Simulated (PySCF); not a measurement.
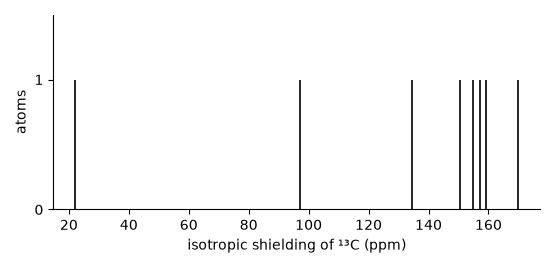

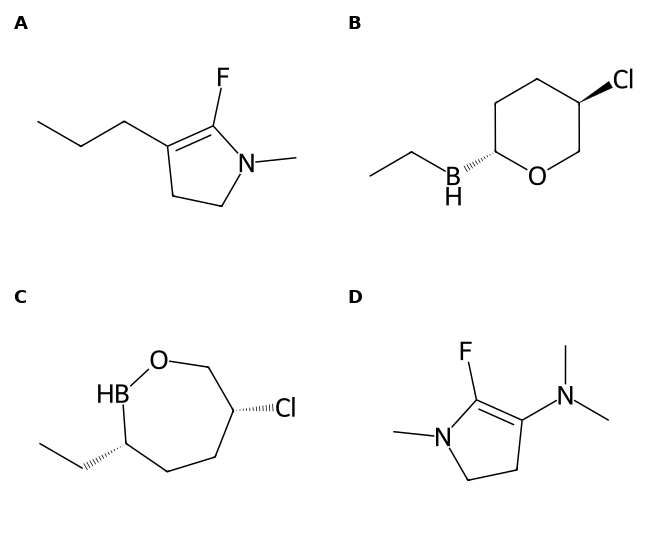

The sticks are computed shieldings of one of the molecules, for one fixed geometry (GFN2-xTB) with near-equal lines merged to their mean. Low shielding means a high chemical shift. Method: GIAO PBE0/pcSseg-1 NMR shielding, non-relativistic, gas phase (PySCF 2.14.0).

Which molecule gives this pattern?

Answer. A, `CCCC1=C(F)N(C)CC1`. Its 8 C atoms give lines at 22.1, 97.3, 134.5, 150.5, 154.9, 157.1, 159.0, 169.9 ppm.

The geometry is semi-empirical. Around B such bond lengths and angles can be off by a tenth of an ångström or more and by several degrees, and values that hang on the shape move with them.

Cost: 4 timed runs behind this (PBE0/pcSseg-1 NMR shielding; inputs of 23 to 24 atoms) took 54 to 63 s of wall time each, on one thread of Arm Neoverse V2. The hosts were shared with other jobs, which can slow a run.
